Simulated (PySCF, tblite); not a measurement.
# C₂H₄ClF: bond homolysis, part 3 of 4

tblite 0.8.0 and PySCF 2.14.0. Atoms count from 0. Earlier steps stand in the parts before.

### 22 Harmonic vibrations with GFN2-xTB

The job: settings as JSON, then the geometry in Å.

```
{"job": {"kind": "ir", "xc": "GFN2-xTB", "basis": "xTB"}, "charge": 0, "multiplicity": 2}
C     -0.653692     0.325456     0.040532
C      0.655443    -0.229426    -0.076114
Cl     1.893716     1.198033    -0.325599
H     -1.221762     0.568292    -0.838172
H     -1.006576     0.694717     0.985512
H      0.820574    -0.830523    -0.965147
H      1.032792    -0.705305     0.824012
```

Log:

```text
mode    cm-1     km/mol
  1     265.2      0.16
  2     269.7      8.57
  3     423.7      7.63
  4     693.3     57.54
  5     800.1      3.63
  6    1017.3      0.00
  7    1121.4     18.77
  8    1182.6      1.56
  9    1192.8      0.07
 10    1386.3      2.13
 11    1443.9      0.93
 12    3009.0      4.32
 13    3025.8      1.51
 14    3124.4      2.29
 15    3166.6      8.50
ZPE 132.320  H(298)-E 146.206  G(298)-E 61.395 kJ/mol  S 284.46 J/(mol K)
```

The strongest bands and the atoms that carry them (share of the mass-weighted mode):

```tsv
cm⁻¹	km/mol	atoms
270	8.6	C0 35 %, Cl2 29 %, C1 13 %, H3 11 %
424	7.6	C1 72 %, Cl2 21 %
693	57.5	H4 33 %, H3 33 %, C0 30 %
800	3.6	H5 25 %, H6 25 %, H4 22 %, H3 22 %
1121	18.8	H5 29 %, H6 29 %, C1 24 %, C0 11 %
3009	4.3	H6 49 %, H5 47 %
3124	2.3	H4 48 %, H3 48 %
3167	8.5	H3 45 %, H4 44 %, C0 10 %
```

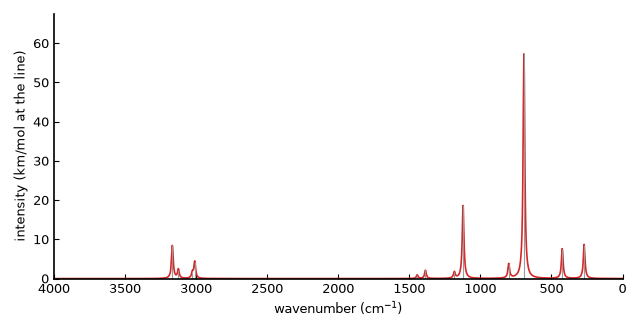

The infrared spectrum from these modes, unscaled. Lines are broadened to a width of 14 cm⁻¹ (Lorentzian).

### 23 Geometry optimisation at PBE0-D3(BJ)/def2-SVP

This step treats C₂H₄Cl radical, labelled `[CH2]CCl` (the label fixes atoms and charge, not where charge and spin sit).

The job, as its differences from that of step 22:

```diff
@@ -1,2 +1,2 @@
-{"job": {"kind": "ir", "xc": "GFN2-xTB", "basis": "xTB"}, "charge": 0, "multiplicity": 2}
+{"job": {"xc": "PBE0", "basis": "def2-SVP", "d3": "d3bj", "grid": 1, "kind": "geom"}, "charge": 0, "multiplicity": 2}
 C     -0.653692     0.325456     0.040532
```

Log:

```text
step   0  E = -538.30357166  max force = 0.020783
step   1  E = -538.30490654  max force = 0.015261
step   2  E = -538.30573736  max force = 0.003084
step   3  E = -538.30573615  max force = 0.003947
step   4  E = -538.30580599  max force = 0.001846
step   5  E = -538.30582992  max force = 0.000354
step   6  E = -538.30582842  max force = 0.000151
optimisation converged
```

It took 18 s on 1 thread of Intel Xeon at 2.70GHz, shared host.

Relaxation path:

```tsv
step	energy from step 0 (eV)	largest force component (eV/Å)
0	0.0000	1.0687
1	-0.0363	0.7848
2	-0.0589	0.1586
3	-0.0589	0.2030
4	-0.0608	0.0949
5	-0.0615	0.0182
6	-0.0614	0.0078
```

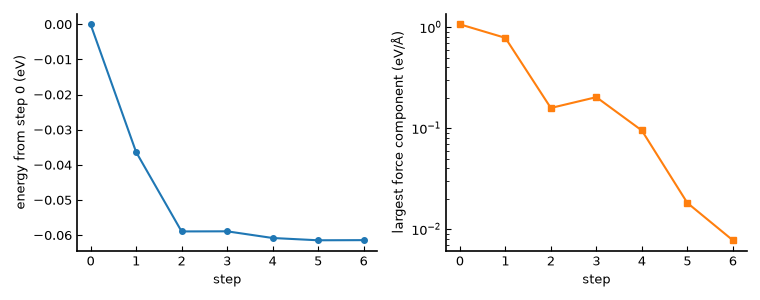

Energy and force, step by step.

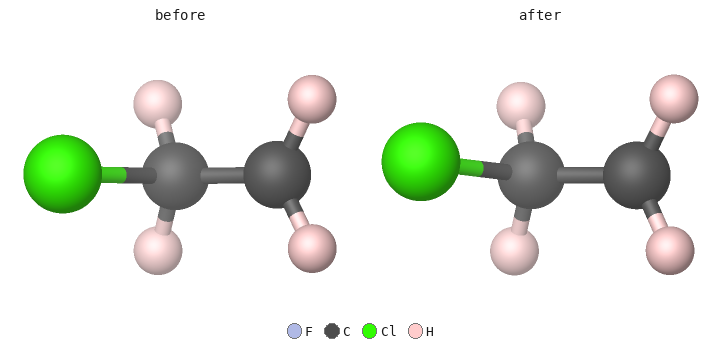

Before and after, at one scale.

Distances of close pairs at the start and the end, largest changes first:

```tsv
bond	before (Å)	after (Å)	change (Å)
C1–Cl2	1.906	1.834	-0.072
C0–C1	1.427	1.465	+0.038
C0–H4	1.074	1.093	+0.018
C0–H3	1.074	1.093	+0.018
C1–H6	1.086	1.098	+0.012
C1–H5	1.086	1.098	+0.012
```

The end geometry stands in the next job.

```tsv
at the end point	value
rotational constants (GHz, main isotopes)	32.724, 5.753, 5.236
dipole moment (D)	1.84
⟨S²⟩	0.756
```

### 24 Harmonic vibrations (C₂H₄Cl radical): PBE0-D3(BJ)/def2-SVP

The job: settings as JSON, then the geometry in Å.

```
{"job": {"xc": "PBE0", "basis": "def2-SVP", "d3": "d3bj", "grid": 2, "kind": "hessian"}, "charge": 0, "multiplicity": 2}
C     -0.668498     0.341595     0.017816
C      0.687663    -0.203474    -0.083636
Cl     1.921838     1.149950    -0.185473
H     -1.221322     0.617235    -0.883413
H     -1.047239     0.692350     0.980873
H      0.842659    -0.803887    -0.989215
H      0.980964    -0.788627     0.797761
```

Log:

```text
coarse grid: 6280 points
cycle   1  E = -538.2323218212  dE =  4.010e-02  |g| = 1.481e-01  |ddm| = 1.770e+00
cycle   2  E = -538.2391260781  dE = -6.804e-03  |g| = 1.315e-01  |ddm| = 4.261e-01
cycle   3  E = -538.2483788644  dE = -9.253e-03  |g| = 3.175e-02  |ddm| = 1.981e-01
cycle   4  E = -538.2489271883  dE = -5.483e-04  |g| = 1.281e-02  |ddm| = 4.103e-02
cycle   5  E = -538.2490428967  dE = -1.157e-04  |g| = 2.204e-03  |ddm| = 1.798e-02
cycle   6  E = -538.2490490820  dE = -6.185e-06  |g| = 8.849e-04  |ddm| = 5.468e-03
final grid: 55656 points
cycle   7  E = -538.3058205966  dE = -1.092e-05  |g| = 3.335e-03  |ddm| = 9.059e-03
cycle   8  E = -538.3058191692  dE =  1.427e-06  |g| = 3.744e-03  |ddm| = 6.541e-03
cycle   9  E = -538.3058265827  dE = -7.414e-06  |g| = 4.964e-04  |ddm| = 3.616e-03
cycle  10  E = -538.3058267178  dE = -1.351e-07  |g| = 6.423e-05  |ddm| = 6.637e-04
cycle  11  E = -538.3058267234  dE = -5.602e-09  |g| = 3.333e-05  |ddm| = 1.523e-04
cycle  12  E = -538.3058267243  dE = -9.054e-10  |g| = 1.155e-05  |ddm| = 5.886e-05
cycle  13  E = -538.3058267244  dE = -1.003e-10  |g| = 3.122e-06  |ddm| = 2.026e-05
cycle  14  E = -538.3058267244  dE = -4.320e-12  |g| = 6.131e-07  |ddm| = 5.054e-06
converged SCF energy = -538.3058267244

mode    cm-1
  1     203.1
  2     305.4
  3     590.2
  4     668.1
  5     776.3
  6    1047.3
  7    1117.7
  8    1234.9
  9    1240.0
 10    1435.5
 11    1479.6
 12    3113.6
 13    3172.4
 14    3189.8
 15    3294.0
ZPE 136.779  H(298)-E 150.478  G(298)-E 65.871 kJ/mol  S 283.78 J/(mol K)
```

It took 91 s on 1 thread of Intel Xeon at 2.70GHz, shared host; peak memory 1 GiB.

Zero-point energy 136.78 kJ/mol (xTB gave 132.32).

### 25 Single point (C₂H₄Cl radical): PBE0-D3(BJ)/def2-TZVP

Geometry: PBE0-D3(BJ)/def2-SVP.

The job, as its differences from that of step 24:

```diff
@@ -1,2 +1,2 @@
-{"job": {"xc": "PBE0", "basis": "def2-SVP", "d3": "d3bj", "grid": 2, "kind": "hessian"}, "charge": 0, "multiplicity": 2}
+{"job": {"kind": "sp", "xc": "PBE0", "basis": "def2-TZVP", "d3": "d3bj", "grid": 2}, "charge": 0, "multiplicity": 2}
 C     -0.668498     0.341595     0.017816
```

Log:

```text
coarse grid: 6280 points
cycle   1  E = -538.5395965487  dE =  5.747e-02  |g| = 1.531e-01  |ddm| = 1.275e+00
cycle   2  E = -538.5468268549  dE = -7.230e-03  |g| = 1.375e-01  |ddm| = 3.459e-01
cycle   3  E = -538.5563179680  dE = -9.491e-03  |g| = 3.365e-02  |ddm| = 1.632e-01
cycle   4  E = -538.5567884681  dE = -4.705e-04  |g| = 1.717e-02  |ddm| = 3.400e-02
cycle   5  E = -538.5569542416  dE = -1.658e-04  |g| = 4.466e-03  |ddm| = 1.431e-02
cycle   6  E = -538.5569710533  dE = -1.681e-05  |g| = 1.273e-03  |ddm| = 6.230e-03
cycle   7  E = -538.5569723436  dE = -1.290e-06  |g| = 5.200e-04  |ddm| = 1.842e-03
final grid: 55656 points
cycle   8  E = -538.5524456180  dE = -2.397e-05  |g| = 3.625e-03  |ddm| = 1.525e-02
cycle   9  E = -538.5524438313  dE =  1.787e-06  |g| = 3.907e-03  |ddm| = 4.906e-03
cycle  10  E = -538.5524513845  dE = -7.553e-06  |g| = 7.060e-04  |ddm| = 2.759e-03
cycle  11  E = -538.5524516089  dE = -2.245e-07  |g| = 8.502e-05  |ddm| = 6.017e-04
cycle  12  E = -538.5524516139  dE = -4.961e-09  |g| = 3.715e-05  |ddm| = 1.170e-04
converged SCF energy = -538.5524516139
```

Wall time 6 s (1 thread of Intel Xeon at 2.70GHz, shared host).

### 26 Relaxing the molecule with GFN2-xTB

This step treats C₂H₃ClF radical, labelled `F[CH]CCl` (the label fixes atoms and charge, not where charge and spin sit).

The job: settings as JSON, then the geometry in Å.

```
{"job": {"kind": "relax", "xc": "GFN2-xTB", "basis": "xTB"}, "charge": 0, "multiplicity": 2}
F     -1.480100    -0.994400     0.246000
C     -0.768900     0.160100     0.049800
C      0.714800    -0.238400    -0.068500
Cl     1.678500     1.248900    -0.319200
H     -0.899500     0.811700     0.953400
H      0.834100    -0.886000    -0.950800
H      1.054200    -0.745600     0.816300
```

Log:

```text
step      E/eV     max force
  0    -407.95003    2.909
  1    -408.10786    1.648
  2    -408.17452    0.606
  3    -408.19913    0.551
  4    -408.22337    0.553
  5    -408.23547    0.631
  6    -408.25143    0.525
  7    -408.26366    0.312
  8    -408.27371    0.344
  9    -408.28101    0.270
 10    -408.28552    0.196
 11    -408.28760    0.121
 12    -408.28885    0.111
 13    -408.29045    0.136
 14    -408.29247    0.204
 15    -408.29445    0.181
 16    -408.29619    0.105
 17    -408.29882    0.188
 18    -408.28902    0.735
 19    -408.30218    0.298
 20    -408.30539    0.176
 21    -408.31039    0.227
 22    -408.30845    0.566
 23    -408.31689    0.136
 24    -408.31869    0.111
 25    -408.32138    0.133
 26    -408.32271    0.127
 27    -408.32725    0.203
 28    -408.33099    0.233
 29    -408.33667    0.249
 30    -408.34469    0.397
 31    -408.35623    0.502
 32    -408.37739    0.579
 33    -408.39530    0.540
 34    -408.40775    0.644
 35    -408.42503    0.352
 36    -408.41411    1.331
 37    -408.44614    0.313
 38    -408.45070    0.268
 39    -408.45729    0.259
 40    -408.46116    0.179
 41    -408.46372    0.124
 42    -408.46437    0.072
 43    -408.46506    0.073
 44    -408.46559    0.060
 45    -408.46602    0.052
 46    -408.46633    0.050
 47    -408.46662    0.036
 48    -408.46681    0.031
 49    -408.46691    0.025
 50    -408.46696    0.019
 51    -408.46699    0.018
 52    -408.46703    0.018
 53    -408.46705    0.015
 54    -408.46708    0.013
 55    -408.46709    0.009
```

The steps of the relaxation: (not every step is listed)

```tsv
step	energy from step 0 (eV)	largest force (eV/Å)
0	0.0000	2.9086
1	-0.1578	1.6482
2	-0.2245	0.6060
3	-0.2491	0.5514
4	-0.2733	0.5527
5	-0.2854	0.6310
6	-0.3014	0.5254
7	-0.3136	0.3119
8	-0.3237	0.3439
12	-0.3388	0.1114
16	-0.3462	0.1052
20	-0.3554	0.1761
24	-0.3687	0.1107
28	-0.3810	0.2334
32	-0.4274	0.5794
36	-0.4641	1.3313
40	-0.5111	0.1793
44	-0.5156	0.0600
48	-0.5168	0.0311
50	-0.5169	0.0189
51	-0.5170	0.0177
52	-0.5170	0.0177
53	-0.5170	0.0147
54	-0.5170	0.0127
55	-0.5171	0.0094
```

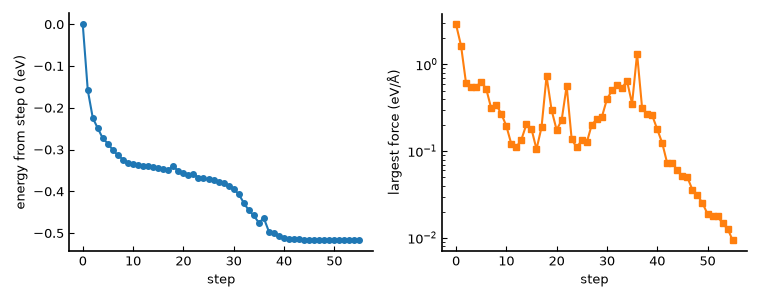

Energy and force, step by step.

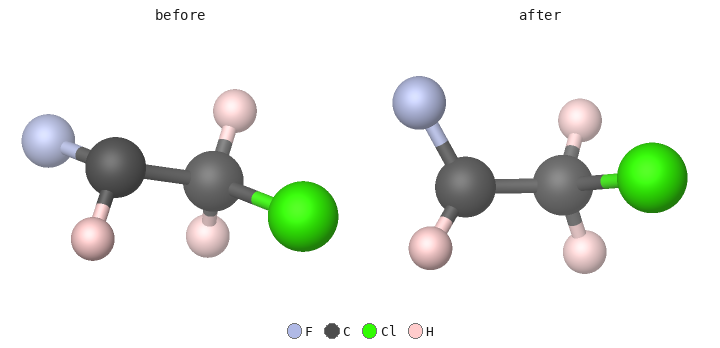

Before and after, at one scale.

Close pairs (by a distance rule), those that changed most:

```tsv
bond	before (Å)	after (Å)	change (Å)
C2–Cl3	1.790	1.907	+0.117
C1–C2	1.541	1.426	-0.115
C1–H4	1.122	1.076	-0.045
F0–C1	1.370	1.336	-0.034
C2–H5	1.101	1.086	-0.015
C2–H6	1.075	1.084	+0.009
```

The next job starts from the end point, and lists it.

### 27 Harmonic vibrations with GFN2-xTB

The job: settings as JSON, then the geometry in Å.

```
{"job": {"kind": "ir", "xc": "GFN2-xTB", "basis": "xTB"}, "charge": 0, "multiplicity": 2}
F     -1.609513    -0.363954    -0.455040
C     -0.643902    -0.101978     0.430738
C      0.713693    -0.332673     0.061633
Cl     1.440608     1.217587    -0.778321
H     -0.974067     0.504006     1.256780
H      0.830836    -1.098901    -0.698607
H      1.375517    -0.467857     0.909789
```

Log:

```text
mode    cm-1     km/mol
  1     110.3      2.01
  2     259.2     14.84
  3     416.7      2.24
  4     439.9     21.10
  5     536.3     36.93
  6     869.0     21.90
  7    1028.1     33.88
  8    1121.5     15.49
  9    1147.0     25.03
 10    1189.7     15.40
 11    1315.4     64.83
 12    1406.4     30.02
 13    3020.5      4.33
 14    3045.0      0.31
 15    3117.2      6.82
ZPE 113.779  H(298)-E 129.277  G(298)-E 37.836 kJ/mol  S 306.69 J/(mol K)
```

The strongest bands and the atoms that carry them (share of the mass-weighted mode):

```tsv
cm⁻¹	km/mol	atoms
440	21.1	C2 60 %, Cl3 16 %
536	36.9	H4 50 %, C1 43 %
869	21.9	H6 34 %, C2 33 %, H5 17 %, F0 12 %
1028	33.9	H5 32 %, H6 21 %, C1 16 %, C2 14 %
1122	15.5	H6 67 %, C2 12 %
1147	25.0	H5 48 %, C1 19 %, H4 17 %
1315	64.8	C1 49 %, H6 20 %, H4 14 %
1406	30.0	H5 34 %, H6 28 %, C2 20 %, C1 13 %
```

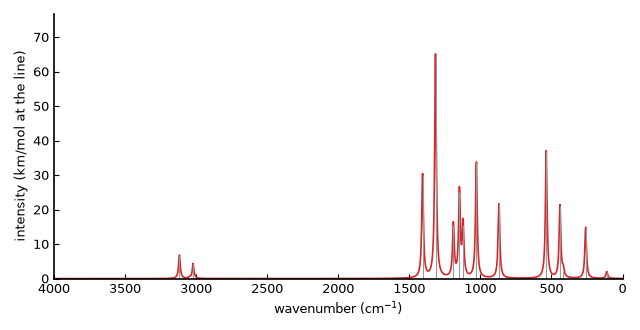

The infrared spectrum from these modes, unscaled. Lines are broadened to a width of 14 cm⁻¹ (Lorentzian).

### 28 Relaxing the molecule at PBE0-D3(BJ)/def2-SVP

This step treats C₂H₃ClF radical, labelled `F[CH]CCl` (the label fixes atoms and charge, not where charge and spin sit).

The job, as its differences from that of step 27:

```diff
@@ -1,2 +1,2 @@
-{"job": {"kind": "ir", "xc": "GFN2-xTB", "basis": "xTB"}, "charge": 0, "multiplicity": 2}
+{"job": {"xc": "PBE0", "basis": "def2-SVP", "d3": "d3bj", "grid": 1, "kind": "geom"}, "charge": 0, "multiplicity": 2}
 F     -1.609513    -0.363954    -0.455040
```

Log:

```text
step   0  E = -637.37388036  max force = 0.017334
step   1  E = -637.37473404  max force = 0.011378
step   2  E = -637.37493604  max force = 0.008734
step   3  E = -637.37585094  max force = 0.004291
step   4  E = -637.37594334  max force = 0.002017
step   5  E = -637.37598320  max force = 0.000841
step   6  E = -637.37598919  max force = 0.000327
optimisation converged
```

Run time: 28 s. Hardware: 1 thread of Intel Xeon at 2.70GHz, shared host.

Relaxation path:

```tsv
step	energy from step 0 (eV)	largest force component (eV/Å)
0	0.0000	0.8914
1	-0.0232	0.5851
2	-0.0287	0.4491
3	-0.0536	0.2207
4	-0.0561	0.1037
5	-0.0572	0.0432
6	-0.0574	0.0168
```

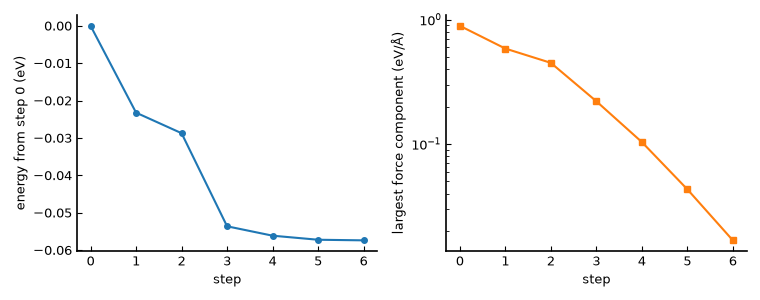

Energy and force, step by step.

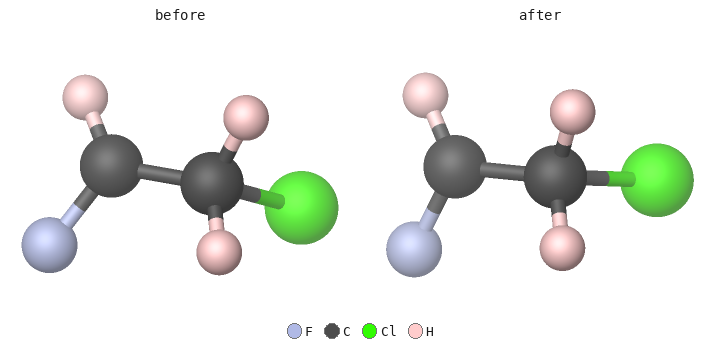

Before and after, at one scale.

Close pairs (by a distance rule), those that changed most:

```tsv
bond	before (Å)	after (Å)	change (Å)
C2–Cl3	1.907	1.836	-0.071
C1–C2	1.426	1.456	+0.030
C1–H4	1.076	1.094	+0.018
C2–H6	1.084	1.097	+0.013
C2–H5	1.086	1.098	+0.012
F0–C1	1.336	1.325	-0.011
```

The end geometry stands in the next job.

```tsv
at the end point	value
point group (found at 0.08 Å tolerance)	C1
rotational constants (GHz, main isotopes)	15.993, 3.060, 2.777
dipole moment (D)	2.03
⟨S²⟩	0.755
```

### 29 Harmonic vibrations (C₂H₃ClF radical, F[CH]CCl): PBE0-D3(BJ)/def2-SVP

The job: settings as JSON, then the geometry in Å.

```
{"job": {"xc": "PBE0", "basis": "def2-SVP", "d3": "d3bj", "grid": 2, "kind": "hessian"}, "charge": 0, "multiplicity": 2}
F     -1.490267     0.061473    -0.723394
C     -0.697597    -0.052450     0.332264
C      0.700292    -0.375078     0.084827
Cl     1.666595     1.081452    -0.476798
H     -1.048615     0.484619     1.218459
H      0.804198    -1.123956    -0.711501
H      1.190522    -0.727138     1.000787
```

Log:

```text
coarse grid: 6744 points
cycle   1  E = -637.2574087512  dE =  3.144e-01  |g| = 3.263e-01  |ddm| = 1.890e+00
cycle   2  E = -637.2188135114  dE =  3.860e-02  |g| = 4.775e-01  |ddm| = 7.510e-01
cycle   3  E = -637.3054735422  dE = -8.666e-02  |g| = 4.508e-02  |ddm| = 3.996e-01
cycle   4  E = -637.3063709721  dE = -8.974e-04  |g| = 1.621e-02  |ddm| = 6.375e-02
cycle   5  E = -637.3065512293  dE = -1.803e-04  |g| = 5.768e-03  |ddm| = 3.350e-02
cycle   6  E = -637.3065753695  dE = -2.414e-05  |g| = 1.723e-03  |ddm| = 9.640e-03
cycle   7  E = -637.3065781375  dE = -2.768e-06  |g| = 5.106e-04  |ddm| = 3.713e-03
final grid: 61888 points
cycle   8  E = -637.3759849386  dE = -1.413e-05  |g| = 3.393e-03  |ddm| = 8.937e-03
cycle   9  E = -637.3759816965  dE =  3.242e-06  |g| = 4.508e-03  |ddm| = 6.457e-03
cycle  10  E = -637.3759903788  dE = -8.682e-06  |g| = 5.159e-04  |ddm| = 3.591e-03
cycle  11  E = -637.3759904905  dE = -1.117e-07  |g| = 7.111e-05  |ddm| = 6.267e-04
cycle  12  E = -637.3759904928  dE = -2.295e-09  |g| = 4.867e-05  |ddm| = 1.122e-04
cycle  13  E = -637.3759904941  dE = -1.355e-09  |g| = 1.256e-05  |ddm| = 6.265e-05
cycle  14  E = -637.3759904943  dE = -1.446e-10  |g| = 4.024e-06  |ddm| = 2.445e-05
cycle  15  E = -637.3759904943  dE = -1.410e-11  |g| = 1.209e-06  |ddm| = 8.758e-06
converged SCF energy = -637.3759904943

mode    cm-1
  1     111.7
  2     280.8
  3     455.1
  4     585.8
  5     621.3
  6     880.0
  7    1053.4
  8    1194.8
  9    1234.3
 10    1259.1
 11    1415.4
 12    1468.6
 13    3120.6
 14    3202.4
 15    3225.2
ZPE 120.275  H(298)-E 135.124  G(298)-E 44.826 kJ/mol  S 302.86 J/(mol K)
```

It took 2.2 min on 1 thread of Intel Xeon at 2.70GHz, shared host; peak memory 1.3 GiB.

Zero-point energy 120.28 kJ/mol (xTB gave 113.78).

### 30 Single point (C2H3ClF radical, F[CH]CCl): PBE0-D3(BJ)/def2-TZVP

Geometry: PBE0-D3(BJ)/def2-SVP.

The job, as its differences from that of step 29:

```diff
@@ -1,2 +1,2 @@
-{"job": {"xc": "PBE0", "basis": "def2-SVP", "d3": "d3bj", "grid": 2, "kind": "hessian"}, "charge": 0, "multiplicity": 2}
+{"job": {"kind": "sp", "xc": "PBE0", "basis": "def2-TZVP", "d3": "d3bj", "grid": 2}, "charge": 0, "multiplicity": 2}
 F     -1.490267     0.061473    -0.723394
```

Log:

```text
coarse grid: 6744 points
cycle   1  E = -637.6998456644  dE =  3.422e-01  |g| = 3.193e-01  |ddm| = 1.403e+00
cycle   2  E = -637.6621733061  dE =  3.767e-02  |g| = 4.844e-01  |ddm| = 5.686e-01
cycle   3  E = -637.7447152696  dE = -8.254e-02  |g| = 4.657e-02  |ddm| = 2.936e-01
cycle   4  E = -637.7455747019  dE = -8.594e-04  |g| = 2.437e-02  |ddm| = 5.512e-02
cycle   5  E = -637.7458744815  dE = -2.998e-04  |g| = 6.678e-03  |ddm| = 2.718e-02
cycle   6  E = -637.7459065651  dE = -3.208e-05  |g| = 2.376e-03  |ddm| = 9.153e-03
cycle   7  E = -637.7459107950  dE = -4.230e-06  |g| = 7.370e-04  |ddm| = 3.576e-03
final grid: 61888 points
cycle   8  E = -637.7455696653  dE = -3.768e-05  |g| = 3.639e-03  |ddm| = 1.890e-02
cycle   9  E = -637.7455678255  dE =  1.840e-06  |g| = 4.053e-03  |ddm| = 5.320e-03
cycle  10  E = -637.7455751412  dE = -7.316e-06  |g| = 8.605e-04  |ddm| = 2.735e-03
cycle  11  E = -637.7455754055  dE = -2.643e-07  |g| = 1.409e-04  |ddm| = 6.404e-04
cycle  12  E = -637.7455754135  dE = -8.035e-09  |g| = 7.919e-05  |ddm| = 1.576e-04
converged SCF energy = -637.7455754135
```

It took 7 s on 1 thread of Intel Xeon at 2.70GHz, shared host; peak memory 0.56 GiB.

(Continued in part 4 of 4.)
